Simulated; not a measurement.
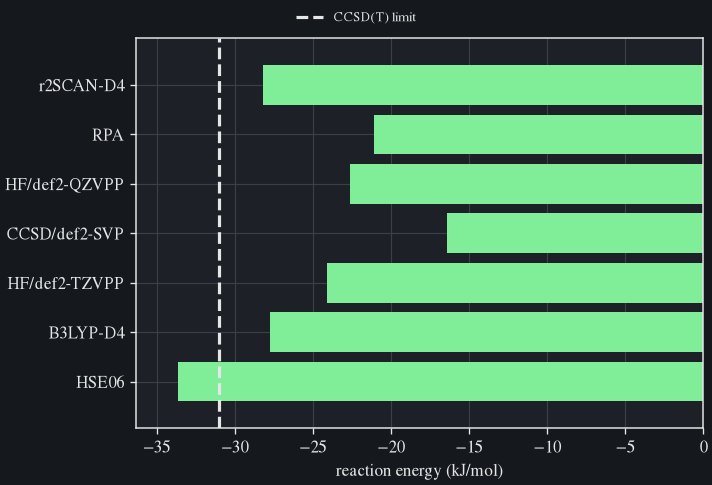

Electronic reaction energy of GaH₂OCl ([OH][GaH][Cl]) + H₂S (S) → GaH₂SCl ([SH][GaH][Cl]) + H₂O (O) (SMILES in brackets) at several levels (functionals in def2-TZVPP unless a basis is named), isolated molecules at PBE0-D4 triple-zeta geometries, minima by their frequencies, no zero-point or thermal terms. The line is frozen-core CCSD(T) at the basis limit (MP2 extrapolated from triple and quadruple zeta, plus CCSD(T) less MP2 in a smaller set). RPA holds a correlation term that converges slowly with the basis, so part of the distance to the limit is basis error. No dispersion term is added to HSE06. The distance of CCSD/def2-SVP to the limit includes basis error. The limit lies 5.9 kJ/mol from CCSD(T)/def2-TZVPP, so the line itself is uncertain by a part of that.

Q: What do zero-point energy and temperature add?

A: Zero-point change 5.5 kJ/mol; at 298.15 K and 1 bar the CCSD(T) limit plus thermal terms gives an enthalpy of reaction of −24.3 and a free energy of −23.7 kJ/mol (harmonic PBE0-D4 modes, ideal gas).

Q: Which level comes closest to the line (CCSD(T) limit), and which misses most?

A: Closest HSE06 (−33.6 kJ/mol), against −31.0 kJ/mol; farthest CCSD/def2-SVP (−16.4 kJ/mol).

Caveats: no scalar relativity up to krypton; outer-core shells are correlated without core-valence functions, which makes the correlated values less sure.
